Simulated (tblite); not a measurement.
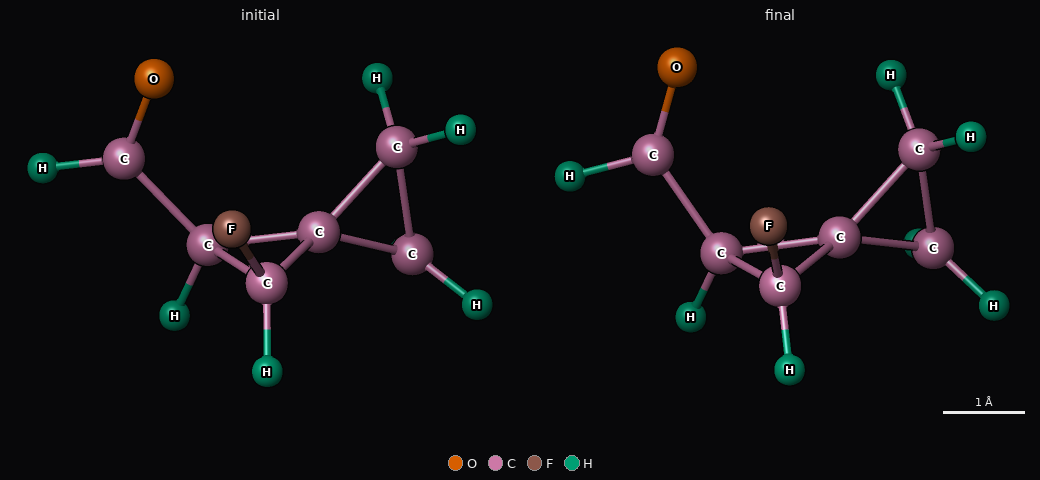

The structure of C₆H₇FO (charge +1, multiplicity 2) before (left) and after (right) a relaxation, at one scale.

A ball-and-stick model, seen at a tilt.

These are results of GFN2-xTB geometry optimisation, gas phase (tblite 0.8.0), not measurements. 

Summarise the run.

Answer. The largest move after the best rigid fit is that of the O atom, 0.40 Å. By element the largest moves are O 0.40 Å, H 0.29 Å, F 0.21 Å, C 0.14 Å. Some distances before and after: C–C 1.407 → 1.494 Å, C–C 1.425 → 1.505 Å, C–F 1.402 → 1.331 Å, C–O 1.231 → 1.178 Å. Bond angles that change, for instance: O–C–C 115.5° → 128.8°, C–C–H 121.8° → 108.7°, C–C–C 134.9° → 145.3°. After 86 geometry steps the energy has fallen by 1.023 eV.

The GFN2-xTB geometry optimisation behind this (15 atoms in its input) took 0.27 s of wall time on one thread of AMD EPYC 9R45, with a peak memory of 0.18 GiB. The host was shared, so the time is rough.
